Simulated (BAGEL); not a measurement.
# singlet C2H3BF+ at 6 levels

Aim: a comparison of 6 runs (HF/STO-3G, HF/3-21G, B3LYP/6-31G*, B3LYP/aug-cc-pVDZ, PBE0/aug-cc-pVDZ, RI-MP2/aug-cc-pVDZ) of singlet C2H3BF+. 

The calculation is run with BAGEL 1.2.2.

1 further run of the same task is left out (set aside as unsound or not needed).

## 1. The structure to begin with

C2H3BF+: 7 atoms, total charge +1, spin state singlet. SMILES of the parent species: `[H]/[C]=C\BF`. The shape is that of a GFN2-xTB optimisation. This is one conformer, not always the lowest. That shape belongs to the parent species and isn't relaxed for this state.

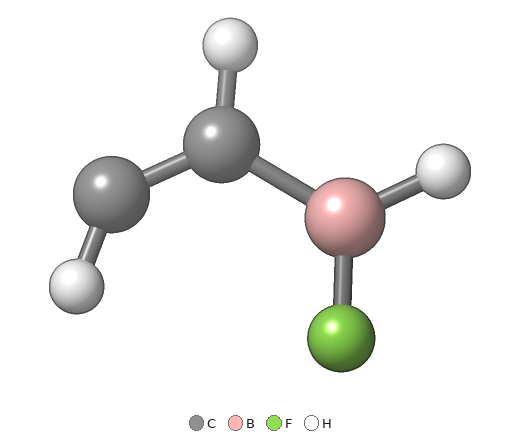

The structure, seen from a chosen angle (carbon grey, boron pink, fluorine green, hydrogen white).

## 2. A single-point energy at HF/STO-3G (density fitting with qzvpp-jkfit) (run 1)

File input.json:

```json
{ "bagel" : [

{
  "title" : "molecule",
  "basis" : "sto-3g",
  "df_basis" : "qzvpp-jkfit",
  "angstrom" : true,
  "geometry" : [
    { "atom" : "C", "xyz" : [      -1.058670,       1.087830,      -0.170310 ] },
    { "atom" : "C", "xyz" : [      -0.022110,       0.555310,       0.414520 ] },
    { "atom" : "B", "xyz" : [       0.633300,      -0.796470,      -0.011420 ] },
    { "atom" : "F", "xyz" : [       0.123450,      -1.476110,      -1.015100 ] },
    { "atom" : "H", "xyz" : [      -1.686760,       0.812830,      -0.990720 ] },
    { "atom" : "H", "xyz" : [       0.435300,       1.069120,       1.254490 ] },
    { "atom" : "H", "xyz" : [       1.575490,      -1.252500,       0.518530 ] }
  ]
},

{
  "title" : "hf",
  "charge" : 1
},

{
  "title" : "print",
  "file" : "orbitals.molden",
  "orbitals" : true
}

]}
```

On the command line:

```console
BAGEL_NUM_THREADS=1 BAGEL input.json > input.out
```

Standard output:

```text
* using 1 threads per process

  ===============================================================
  ===============================================================

  *** Geometry ***

  { "atom" : "C", "xyz" : [     -2.000596,      2.055701,     -0.321839 ] },
  { "atom" : "C", "xyz" : [     -0.041782,      1.049384,      0.783329 ] },
  { "atom" : "B", "xyz" : [      1.196764,     -1.505110,     -0.021581 ] },
  { "atom" : "F", "xyz" : [      0.233287,     -2.789444,     -1.918261 ] },
  { "atom" : "H", "xyz" : [     -3.187514,      1.536026,     -1.872189 ] },
  { "atom" : "H", "xyz" : [      0.822598,      2.020344,      2.370643 ] },
  { "atom" : "H", "xyz" : [      2.977245,     -2.366882,      0.979880 ] },

  Number of auxiliary basis functions:      356

  Since a DF basis is specified, we compute 2- and 3-index integrals:
    o Being stored without compression. Storage requirement is 0.002 GB

  Number of basis functions:       23
  Number of electrons      :       29

    * METHOD: MOLECULE                             0.08

  *** RHF ***

  === Nuclear Repulsion ===
    91.4713090683

      * DIIS with orbital gradients will be used.

  === RHF iteration (sto-3g) ===
      0       -198.51076980          0.02359080           0.01
      1       -198.60782106          0.00965298           0.01
      2       -198.62264822          0.00346116           0.01
      3       -198.62567319          0.00207234           0.01
      4       -198.62676234          0.00096924           0.01
      5       -198.62724903          0.00023170           0.01
      6       -198.62726342          0.00005392           0.01
      7       -198.62726419          0.00001324           0.01
      8       -198.62726423          0.00000418           0.01
      9       -198.62726423          0.00000198           0.01
     10       -198.62726424          0.00000084           0.01
     11       -198.62726424          0.00000037           0.01
     12       -198.62726424          0.00000022           0.01
     13       -198.62726424          0.00000010           0.01
     14       -198.62726424          0.00000006           0.01
     15       -198.62726424          0.00000004           0.01
     16       -198.62726424          0.00000002           0.01
     17       -198.62726424          0.00000001           0.01
    * SCF iteration converged.

    * Permanent dipole moment:
           (    0.792289,    -1.691269,    -0.547011) a.u.

    * METHOD: HF                                   0.15

    * METHOD: PRINT                                0.00

  ===============================================================
```

Run time: 0.38 s. Hardware: 1 thread of Arm Neoverse V2, shared host.

## 3. The energy at HF/3-21G (density fitting with qzvpp-jkfit) (run 2)

File job.json:

```json
{ "bagel" : [

{
  "title" : "molecule",
  "basis" : "3-21g",
  "df_basis" : "qzvpp-jkfit",
  "angstrom" : true,
  "geometry" : [
    { "atom" : "C", "xyz" : [      -1.058670,       1.087830,      -0.170310 ] },
    { "atom" : "C", "xyz" : [      -0.022110,       0.555310,       0.414520 ] },
    { "atom" : "B", "xyz" : [       0.633300,      -0.796470,      -0.011420 ] },
    { "atom" : "F", "xyz" : [       0.123450,      -1.476110,      -1.015100 ] },
    { "atom" : "H", "xyz" : [      -1.686760,       0.812830,      -0.990720 ] },
    { "atom" : "H", "xyz" : [       0.435300,       1.069120,       1.254490 ] },
    { "atom" : "H", "xyz" : [       1.575490,      -1.252500,       0.518530 ] }
  ]
},

{ "title" : "hf", "charge" : 1 },

{ "title" : "print", "file" : "orbitals.molden", "orbitals" : true }

]}
```

On the command line:

```console
BAGEL_NUM_THREADS=1 BAGEL job.json > job.out
```

Standard output:

```text
* using 1 threads per process

  ===============================================================
  ===============================================================

  *** Geometry ***

  { "atom" : "C", "xyz" : [     -2.000596,      2.055701,     -0.321839 ] },
  { "atom" : "C", "xyz" : [     -0.041782,      1.049384,      0.783329 ] },
  { "atom" : "B", "xyz" : [      1.196764,     -1.505110,     -0.021581 ] },
  { "atom" : "F", "xyz" : [      0.233287,     -2.789444,     -1.918261 ] },
  { "atom" : "H", "xyz" : [     -3.187514,      1.536026,     -1.872189 ] },
  { "atom" : "H", "xyz" : [      0.822598,      2.020344,      2.370643 ] },
  { "atom" : "H", "xyz" : [      2.977245,     -2.366882,      0.979880 ] },

  Number of auxiliary basis functions:      356

  Since a DF basis is specified, we compute 2- and 3-index integrals:
    o Being stored without compression. Storage requirement is 0.005 GB

  Number of basis functions:       42
  Number of electrons      :       29

    * METHOD: MOLECULE                             0.08

  *** RHF ***

  === Nuclear Repulsion ===
    91.4713090683

      * DIIS with orbital gradients will be used.

  === RHF iteration (3-21g) ===
      0       -200.00374455          0.02794803           0.01
      1       -200.10318389          0.01691043           0.01
      2       -200.13649577          0.00330864           0.01
      3       -200.14044884          0.00169180           0.01
      4       -200.14128778          0.00095622           0.01
      5       -200.14184861          0.00031678           0.01
      6       -200.14189241          0.00006414           0.01
      7       -200.14189374          0.00001677           0.01
      8       -200.14189382          0.00000729           0.01
      9       -200.14189384          0.00000283           0.01
     10       -200.14189384          0.00000107           0.01
     11       -200.14189384          0.00000045           0.01
     12       -200.14189384          0.00000024           0.01
     13       -200.14189384          0.00000012           0.01
     14       -200.14189384          0.00000007           0.01
     15       -200.14189384          0.00000004           0.01
     16       -200.14189384          0.00000002           0.01
     17       -200.14189384          0.00000001           0.01
     18       -200.14189384          0.00000000           0.01
    * SCF iteration converged.

    * Permanent dipole moment:
           (    0.763567,    -1.968457,    -0.785505) a.u.

    * METHOD: HF                                   0.32

    * METHOD: PRINT                                0.00

  ===============================================================
```

It took 0.56 s on 1 thread of Arm Neoverse V2, shared host.

Runs 3 to 4 aren't shown in full; the table further down has their settings and results.

## 4. A single-point energy at PBE0/aug-cc-pVDZ (density fitting with qzvpp-jkfit) (run 5)

Edit input.json of step 2 so:

```diff
@@ -4,3 +4,3 @@
   "title" : "molecule",
-  "basis" : "sto-3g",
+  "basis" : "aug-cc-pvdz.json",
   "df_basis" : "qzvpp-jkfit",
@@ -18,12 +18,5 @@
 
-{
-  "title" : "hf",
-  "charge" : 1
-},
+{ "title" : "ks", "xc_func" : "pbe0", "charge" : 1 },
 
-{
-  "title" : "print",
-  "file" : "orbitals.molden",
-  "orbitals" : true
-}
+{ "title" : "print", "file" : "orbitals.molden", "orbitals" : true }
```

The basis set aug-cc-pVDZ is read from a file made from the Basis Set Exchange's data (not shown).

On the command line:

```console
BAGEL_NUM_THREADS=1 BAGEL input.json > input.out
```

Standard output:

```text
* using 1 threads per process

  ===============================================================
  ===============================================================

  *** Geometry ***

  { "atom" : "C", "xyz" : [     -2.000596,      2.055701,     -0.321839 ] },
  { "atom" : "C", "xyz" : [     -0.041782,      1.049384,      0.783329 ] },
  { "atom" : "B", "xyz" : [      1.196764,     -1.505110,     -0.021581 ] },
  { "atom" : "F", "xyz" : [      0.233287,     -2.789444,     -1.918261 ] },
  { "atom" : "H", "xyz" : [     -3.187514,      1.536026,     -1.872189 ] },
  { "atom" : "H", "xyz" : [      0.822598,      2.020344,      2.370643 ] },
  { "atom" : "H", "xyz" : [      2.977245,     -2.366882,      0.979880 ] },

  Number of auxiliary basis functions:      356

  Since a DF basis is specified, we compute 2- and 3-index integrals:
    o Being stored without compression. Storage requirement is 0.040 GB

  Number of basis functions:      119
  Number of electrons      :       29

    * METHOD: MOLECULE                             0.15

  *** Kohn-Sham DFT ***

    * Removing 11934 points whose weight is below 1.00e-10
    * Grid points: 92408

  === Nuclear Repulsion ===
    91.4713090683

       - DIIS with orbital gradients will be used.

  === KS iteration (pbe0 / aug-cc-pvdz.json) ===
      0       -180.17836200          0.08030815           0.36
      1       -157.82364079          0.13981221           0.36
      2       -156.30569908          0.18868871           0.36
      3       -192.37609586          0.07475556           0.35
      4       -200.07002712          0.06097705           0.36
      5       -199.67572279          0.06002806           0.36
      6       -201.78884795          0.02760244           0.36
      7       -201.29464056          0.03521346           0.36
      8       -201.52423648          0.03221592           0.36
      9       -201.91021035          0.01691421           0.36
     10       -202.08891374          0.00370958           0.36
     11       -202.09682412          0.00079200           0.35
     12       -202.09720837          0.00025647           0.36
     13       -202.09723501          0.00004556           0.36
     14       -202.09723597          0.00003238           0.36
     15       -202.09723648          0.00001009           0.35
     16       -202.09723652          0.00000516           0.35
     17       -202.09723654          0.00000120           0.36
     18       -202.09723654          0.00000065           0.36
     19       -202.09723654          0.00000017           0.36
     20       -202.09723654          0.00000009           0.36
     21       -202.09723654          0.00000002           0.36
     22       -202.09723654          0.00000000           0.36
    * SCF iteration converged.

    * Permanent dipole moment:
           (    0.534208,    -1.553484,    -0.684565) a.u.

    * METHOD: KS                                   8.74

    * METHOD: PRINT                                0.02

  ===============================================================
```

Wall time 9.3 s (1 thread of Arm Neoverse V2, shared host); peak memory 0.49 GiB.

## 5. The energy at RI-MP2/aug-cc-pVDZ (density fitting with qzvpp-jkfit) (run 6)

File calc.json:

```json
{ "bagel": [

{
  "title": "molecule",
  "basis": "aug-cc-pvdz.json",
  "df_basis": "qzvpp-jkfit",
  "angstrom": "true",
  "geometry": [
    { "atom": "C", "xyz": [      -1.058670,       1.087830,      -0.170310 ] },
    { "atom": "C", "xyz": [      -0.022110,       0.555310,       0.414520 ] },
    { "atom": "B", "xyz": [       0.633300,      -0.796470,      -0.011420 ] },
    { "atom": "F", "xyz": [       0.123450,      -1.476110,      -1.015100 ] },
    { "atom": "H", "xyz": [      -1.686760,       0.812830,      -0.990720 ] },
    { "atom": "H", "xyz": [       0.435300,       1.069120,       1.254490 ] },
    { "atom": "H", "xyz": [       1.575490,      -1.252500,       0.518530 ] }
  ]
},

{ "title": "hf", "charge": 1 },

{ "title": "mp2", "charge": 1, "ncore": 4 }

]}
```

The basis set aug-cc-pVDZ is read from a file made from the Basis Set Exchange's data (not shown).

On the command line:

```console
BAGEL_NUM_THREADS=1 BAGEL calc.json > calc.out
```

Standard output:

```text
* using 1 threads per process

  ===============================================================
  ===============================================================

  *** Geometry ***

  { "atom" : "C", "xyz" : [     -2.000596,      2.055701,     -0.321839 ] },
  { "atom" : "C", "xyz" : [     -0.041782,      1.049384,      0.783329 ] },
  { "atom" : "B", "xyz" : [      1.196764,     -1.505110,     -0.021581 ] },
  { "atom" : "F", "xyz" : [      0.233287,     -2.789444,     -1.918261 ] },
  { "atom" : "H", "xyz" : [     -3.187514,      1.536026,     -1.872189 ] },
  { "atom" : "H", "xyz" : [      0.822598,      2.020344,      2.370643 ] },
  { "atom" : "H", "xyz" : [      2.977245,     -2.366882,      0.979880 ] },

  Number of auxiliary basis functions:      356

  Since a DF basis is specified, we compute 2- and 3-index integrals:
    o Being stored without compression. Storage requirement is 0.040 GB

  Number of basis functions:      119
  Number of electrons      :       29

    * METHOD: MOLECULE                             0.15

  *** RHF ***

  === Nuclear Repulsion ===
    91.4713090683

      * DIIS with orbital gradients will be used.

  === RHF iteration (aug-cc-pvdz.json) ===
      0       -200.92891989          0.01992990           0.05
      1       -201.08537924          0.01626827           0.05
      2       -201.24679890          0.00295925           0.05
      3       -201.25349327          0.00140410           0.05
      4       -201.25565580          0.00072527           0.05
      5       -201.25657125          0.00036158           0.05
      6       -201.25682117          0.00011781           0.05
      7       -201.25684548          0.00002973           0.05
      8       -201.25684635          0.00001462           0.05
      9       -201.25684656          0.00000683           0.05
     10       -201.25684664          0.00000221           0.05
     11       -201.25684665          0.00000103           0.05
     12       -201.25684665          0.00000041           0.05
     13       -201.25684665          0.00000013           0.05
     14       -201.25684665          0.00000007           0.05
     15       -201.25684665          0.00000003           0.05
     16       -201.25684665          0.00000001           0.05
     17       -201.25684665          0.00000001           0.05
    * SCF iteration converged.

    * Permanent dipole moment:
           (    0.735914,    -1.915884,    -0.772447) a.u.

    * METHOD: HF                                   1.05

  *** RHF ***

  === Nuclear Repulsion ===
    91.4713090683

      * DIIS with orbital gradients will be used.

  === RHF iteration (aug-cc-pvdz.json) ===
      0       -201.25684665          0.00000000           0.05
    * SCF iteration converged.

    * Permanent dipole moment:
           (    0.735914,    -1.915884,    -0.772448) a.u.

  === DF-MP2 calculation ===

    * freezing 4 orbitals
    * 3-index integral transformation done
    * assembly done

      MP2 correlation energy:   -0.5202969713      0.05

      MP2 total energy:       -201.7771436245

    * METHOD: MP2                                  0.16

  ===============================================================
```

It took 1.6 s on 1 thread of Arm Neoverse V2, shared host; peak memory 0.12 GiB.

## 6. All runs side by side

```
run                                                                 level  frozen core orbitals  energy (Eh)  HOMO energy (eV)  LUMO energy (eV)  HOMO–LUMO gap (eV)  wall time
  1                          HF/STO-3G (density fitting with qzvpp-jkfit)                     –  -198.627264            -17.99             -5.58               12.41     0.38 s
  2                           HF/3-21G (density fitting with qzvpp-jkfit)                     –  -200.141894            -19.61             -7.48               12.13     0.56 s
  3  B3LYP/6-31G* (density fitting with qzvpp-jkfit, spherical functions)                     –  -202.315529            -15.79            -11.81                3.98      4.8 s
  4                  B3LYP/aug-cc-pVDZ (density fitting with qzvpp-jkfit)                     –  -202.335785            -15.95            -11.92                4.02      9.9 s
  5                   PBE0/aug-cc-pVDZ (density fitting with qzvpp-jkfit)                     –  -202.097237            -16.16            -11.68                4.48      9.3 s
  6                 RI-MP2/aug-cc-pVDZ (density fitting with qzvpp-jkfit)                     4  -201.777144                 –                 –                   –      1.6 s
```

## 7. Results

| quantity | value |
| --- | --- |
| run 6: total energy | -201.77714 Eh |
| run 6: correlation energy (4 core orbitals frozen) | -520.3 mEh |

**Reading.** Over runs 1, 2, 3, 4, 5 the HOMO–LUMO gap runs from 3.98 eV (B3LYP/6-31G*) to 12.41 eV (HF/STO-3G). The two ends differ in method and basis. Totals of different functionals can't be ranked against each other. In run 1 the basis is minimal, so the values are rough. All runs together took 27 s, the longest 9.9 s.
